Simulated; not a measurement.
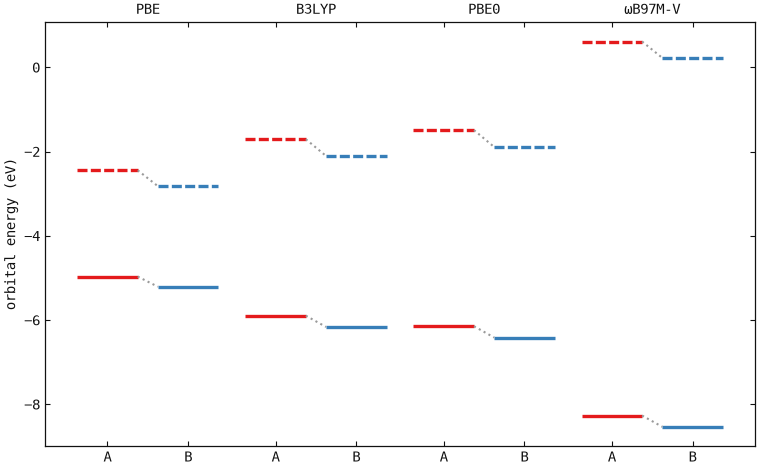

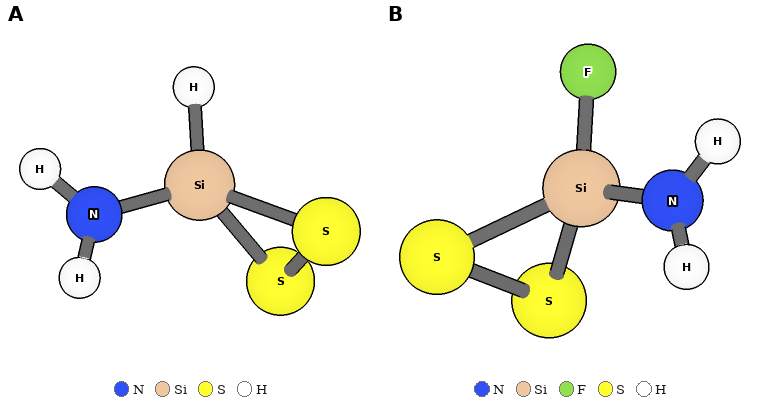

One change: A, SiNH₃S₂ (SMILES N[SiH]1SS1), becomes B, SiNH₂S₂F (SMILES N[Si]1(F)SS1). H on Si is replaced by F. HOMO (solid) and LUMO (dashed) computed in def2-TZVPP at PBE0-D4/def2-TZVP geometries, both minima by their frequencies, gas phase. Empty levels above zero depend strongly on the basis.

Question: What does the change do to HOMO and LUMO?

Answer: PBE: the HOMO falls by 0.24 eV, the LUMO falls by 0.38 eV, and the separation goes from 2.52 to 2.39 eV. B3LYP: the HOMO falls by 0.27 eV, the LUMO falls by 0.40 eV, and the separation goes from 4.19 to 4.06 eV. PBE0: the HOMO falls by 0.27 eV, the LUMO falls by 0.40 eV, and the separation goes from 4.66 to 4.52 eV. ωB97M-V: the HOMO falls by 0.27 eV, the LUMO falls by 0.39 eV, and the separation goes from 8.88 to 8.76 eV.

Question: Do the functionals agree on the effect?

Answer: They agree on the direction for both levels; the HOMO shift lies between −0.27 and −0.24 eV and the LUMO shift between −0.40 and −0.38 eV, while the separations themselves differ by up to 6.4 eV between functionals.
